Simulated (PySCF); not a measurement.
## Electronic structure of GeF (doublet) in real space

| atom | x (Å) | y (Å) | z (Å) |
| --- | --- | --- | --- |
| Ge | 0.0000 | 0.0000 | -0.3676 |
| F | 0.0000 | 0.0000 | 1.4304 |

The calculation used PySCF 2.14.0, PBE0/aug-pcseg-1, non-relativistic, at a bond length of 1.798 Å.

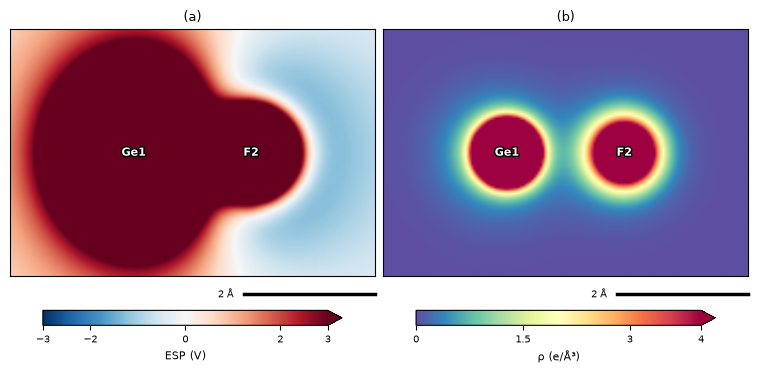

Figure 1. (a) molecular electrostatic potential; (b) total electron density on a plane that holds the molecular axis.

### What do the fields say about this system?

Atoms in the plane: Ge and F.
Ge–F (1.80 Å): the density is about 0.78 e/Å³ at the midpoint.
In this plane, outside the dense part of the molecule, the potential is most negative (−1.3 V) near F2.

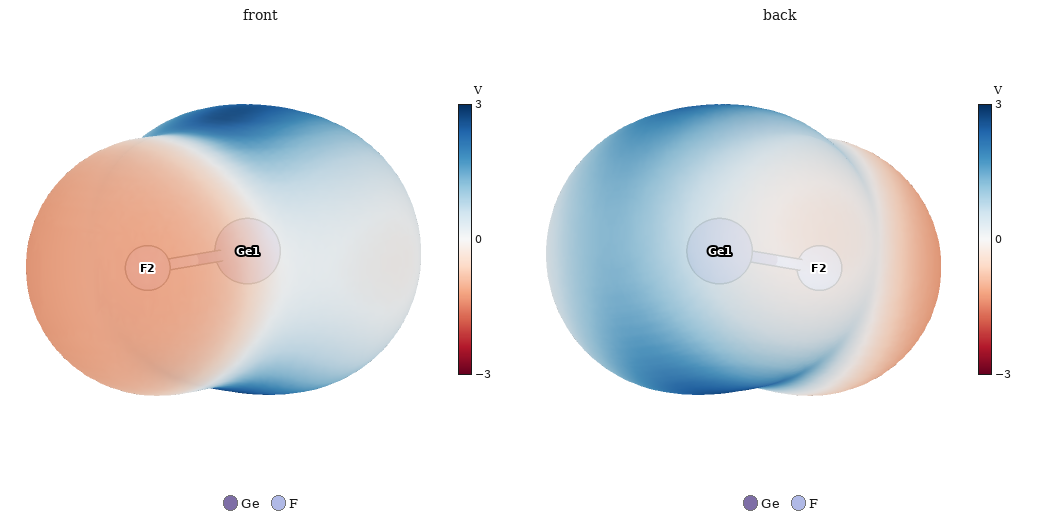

Figure 2. The electrostatic potential painted on the density surface at 0.002 e/bohr³, seen from the front and from behind; red is negative and blue positive.

### Describe the electrostatic potential map.

The most negative region (about −1.2 V) lies over F2, the most positive (about +2.7 V) over Ge1.
